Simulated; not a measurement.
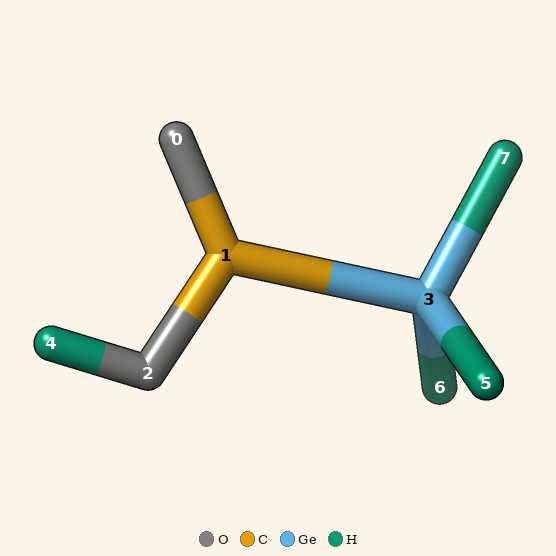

Starting geometry of the run. Atoms are numbered from 0, in the order of the input.

Input:

```yaml
crystal:
  periodic: [false, false, false]
  atoms:
    - {symbol: O, position_ang: [1.015850, -1.259004, 1.052425]}
    - {symbol: C, position_ang: [0.719242, -0.310078, 0.383549]}
    - {symbol: O, position_ang: [1.598341, 0.651081, 0.049391]}
    - {symbol: Ge, position_ang: [-1.098323, 0.049155, -0.364195]}
    - {symbol: H, position_ang: [2.451514, 0.409299, 0.446519]}
    - {symbol: H, position_ang: [-1.607192, 1.379588, 0.202968]}
    - {symbol: H, position_ang: [-0.994094, 0.137262, -1.891267]}
    - {symbol: H, position_ang: [-1.993338, -1.114504, 0.064710]}
basis:
  gaussian: {orbitals: def2-SVP}
hamiltonian: {xc: {name: BLYP}, dispersion: d4}
md: {timestep: 1 fs, n_steps: 30, ensemble: nvt_langevin, temperature: 1000, initial_velocities: maxwell_boltzmann, friction: 0.01, seed: 299}
```

It was started with:

```sh
dft run in.yaml --threads 2 --pin off --events-out ev --progress --plain --max-ram 4352MiB
```

What the program printed (its end):

```
mean field -61702.96315795 eV, -2267.5420722839 hartree, gradient 2.2e-5 eV, S^2 0.000000; 1 other end points of the search recorded, 0 dependent functions left out
the calculation of the forces begins
reference -61702.96347796 eV, -2267.5420840441 hartree; 29, 29 occupied and 65, 65 virtual orbitals, 1027 factors
md step    30: t =    30.00 fs  T =   641.5 K  F+E_penalty+E_count = -61703.26074224 eV  E_kin = 0.663375 eV  (30 SCF iters, 5 dispersion substeps)
Total energy: -61703.26106226 eV, -2267.5530200654 hartree
Atom 0 at     1.046013    -1.268406     1.129594 Å, force     1.894713    -2.440976     2.008147 eV/Å
Atom 1 at     0.815200    -0.381995     0.411501 Å, force    -2.298481     4.218539    -2.324947 eV/Å
Atom 2 at     1.459926     0.851108     0.128830 Å, force     2.186547    -1.127417     1.099253 eV/Å
Atom 3 at    -0.990820     0.062844    -0.431143 Å, force    -0.369599     0.087006    -2.191430 eV/Å
Atom 4 at     2.417774     0.918520     0.530944 Å, force    -1.672208    -0.311616    -0.535519 eV/Å
Atom 5 at    -1.579463     1.446535     0.036638 Å, force     0.247694    -0.346631    -0.009318 eV/Å
Atom 6 at    -0.956407     0.034412    -2.106617 Å, force     0.350439     0.370454     1.302191 eV/Å
Atom 7 at    -2.025107    -1.050915    -0.347555 Å, force    -0.339105    -0.449358     0.651623 eV/Å
Dipole moment:     0.260326     0.236197     0.070636 e Å
```

Self-consistency was reached.

Timing: the run behind this (8 atoms in its input) took 42 s on 2 threads of Arm Neoverse V1. The host was shared with other jobs. The program was a development build.
